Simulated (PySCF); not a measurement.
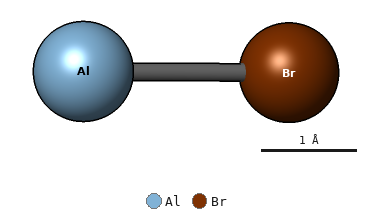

*The structure as given in the input (ball-and-stick view, seen at a tilt). Sticks mark near contacts.*

Bond lengths as drawn: Al–Br 2.32 Å.

## AlBr: excited-state calculation

System: AlBr (Aluminum Monobromide).
Method: TDDFT B3LYP/def2-SVPD, vertical, IEF-PCM tetrahydrofuran (non-equilibrium linear response), core orbitals frozen in the response (PySCF 2.14.0).

The geometry comes from this level: PBE0-D3(BJ)/def2-SVP. It belongs to a series of runs on one base structure; here: solvent tetrahydrofuran.

What the program printed:
```
coarse grid: 13688 points
cycle   1  E = -2816.2900525513  dE = -1.064e+00  |g| = 1.974e-01  |ddm| = 1.248e+00
cycle   2  E = -2816.2896655660  dE =  3.870e-04  |g| = 2.082e-01  |ddm| = 8.176e-01
cycle   3  E = -2816.3050923137  dE = -1.543e-02  |g| = 5.125e-02  |ddm| = 3.785e-01
cycle   4  E = -2816.3052776868  dE = -1.854e-04  |g| = 1.706e-03  |ddm| = 3.102e-02
cycle   5  E = -2816.3052792308  dE = -1.544e-06  |g| = 6.262e-04  |ddm| = 6.409e-03
final grid: 24968 points
cycle   6  E = -2816.3052626923  dE = -9.236e-08  |g| = 4.302e-04  |ddm| = 1.800e-03
cycle   7  E = -2816.3052627174  dE = -2.507e-08  |g| = 3.236e-04  |ddm| = 9.058e-04
cycle   8  E = -2816.3052627531  dE = -3.571e-08  |g| = 2.018e-05  |ddm| = 4.663e-04
cycle   9  E = -2816.3052627532  dE = -1.310e-10  |g| = 8.481e-06  |ddm| = 4.951e-05
converged SCF energy = -2816.3052627532

Static polarisability (au): isotropic 87.929, principal 78.003 78.013 107.771

Singlet excitations
state   eV       nm        f      main configurations
  1   4.3643    284.1   0.16663   H->L 0.88, H->L+1 0.11
  2   4.3644    284.1   0.16665   H->L+1 0.88, H->L 0.11
  3   5.6714    218.6   0.00000   H-2->L 0.34, H-1->L+1 0.33, H-1->L 0.17
  4   5.7119    217.1   0.00000   H-2->L+1 0.31, H-1->L 0.31, H-1->L+1 0.19
  5   5.7120    217.1   0.00000   H-2->L 0.31, H-1->L+1 0.31, H-2->L+1 0.19
  6   5.8339    212.5   0.37513   H->L+2 0.78
```

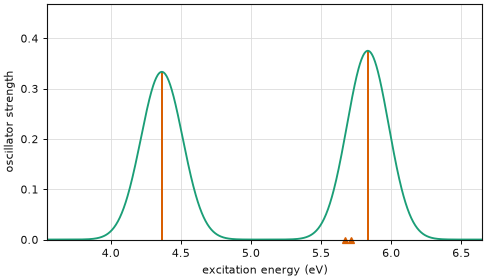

*Computed excitations as sticks (degenerate states added up, dark ones marked on the axis), with a Gaussian envelope of 0.35 eV full width at half maximum, scaled to the tallest.*

Of the 6 states the lowest lies at 4.36 eV (f = 0.167); the strongest line is at 5.83 eV, or 213 nm (f = 0.375).

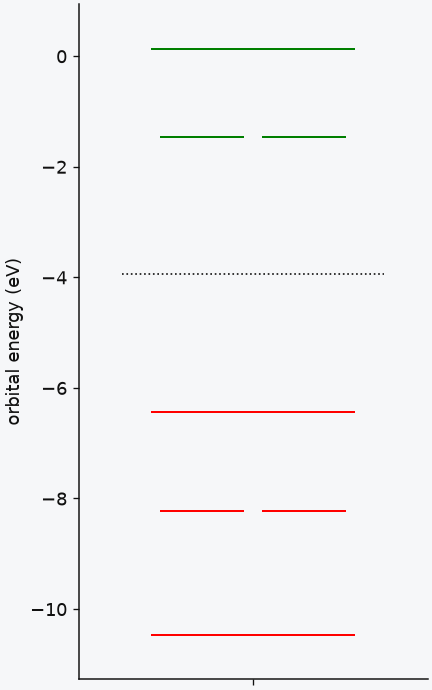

*Orbital energies near the frontier; the dotted line parts filled from empty levels, and levels within 0.02 eV of each other stand side by side.*

Highest filled −6.43 eV, lowest empty −1.47 eV, 4.96 eV apart.

This output came from the following input.

Input file:
```
{"job": {"kind": "uv", "xc": "B3LYP", "basis": "def2-SVPD", "solvent": "tetrahydrofuran", "nstates": 6, "ntriplets": 0}, "charge": 0, "multiplicity": 1}
Al     1.165304    -0.085543     0.032635
Br    -1.144215     0.057552    -0.041853
```

The first line tells a small driver script what to run in PySCF; the rest is the geometry in Å.

Launch command:
```bash
OMP_NUM_THREADS=1 python <driver script> task.json out
```

Summary:

```csv
quantity,value
outcome,converged
total energy,−2816.305263 hartree
HOMO,−6.43 eV
LUMO,−1.47 eV
dipole moment,2.56 D
mean polarisability,87.93 a.u.
lowest excitation,4.36 eV
hardware,"1 CPU thread, shared host"
wall time,3.8 s
peak memory,0.31 GiB
```

Remarks:

Spin–orbit coupling is left out, which matters for the heavy atoms.

Hardware used: one thread of Intel Xeon at 2.5 GHz. The machine was shared with other jobs.
